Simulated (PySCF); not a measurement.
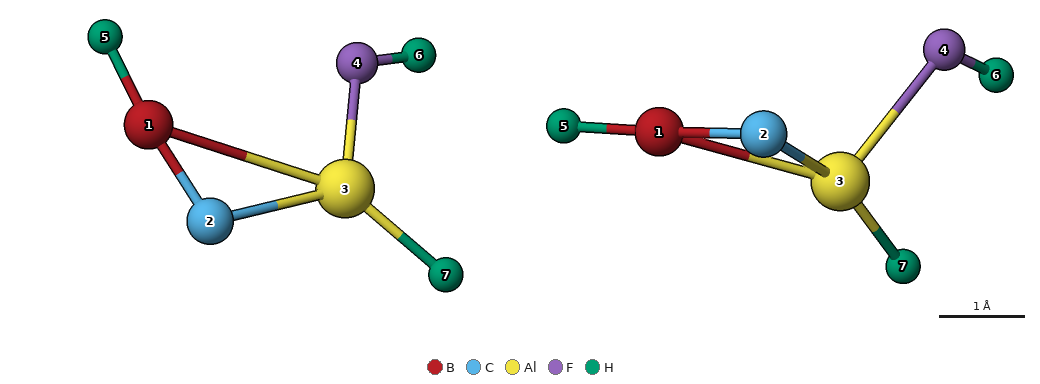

Two geometries of CH₃AlBF, drawn at one scale. One is the start of a relaxation, the other its converged end. The picture is a ball-and-stick view, seen at a tilt.

Level of theory: RKS PBE-D4/def2-SVP, density fitting in PySCF 2.14.0. 

> Which geometry has the lower energy?

The right one is the relaxed one. The atom that moves furthest after the best rigid fit is H5 (1.29 Å). By element the largest moves are H 1.29 Å, C 1.24 Å, F 0.81 Å, Al 0.33 Å, B 0.15 Å. Some distances before and after: Al3–F4 1.655 → 2.120 Å, B1–Al3 2.591 → 2.360 Å, C2–Al3 1.920 → 1.800 Å, F4–H6 0.910 → 0.947 Å. Among the angles between lasting bonds that change: C2–Al3–H7 123.6° → 159.0°, F4–Al3–H7 117.8° → 88.2°, B1–C2–Al3 103.1° → 94.6°. The energy falls by 1.666 eV in 45 geometry steps.

Cost: the PySCF run behind this (7 atoms in its input) needed 4.1 min of wall time on 2 threads of Arm Neoverse V1. The host was shared with other jobs, which can slow a run.
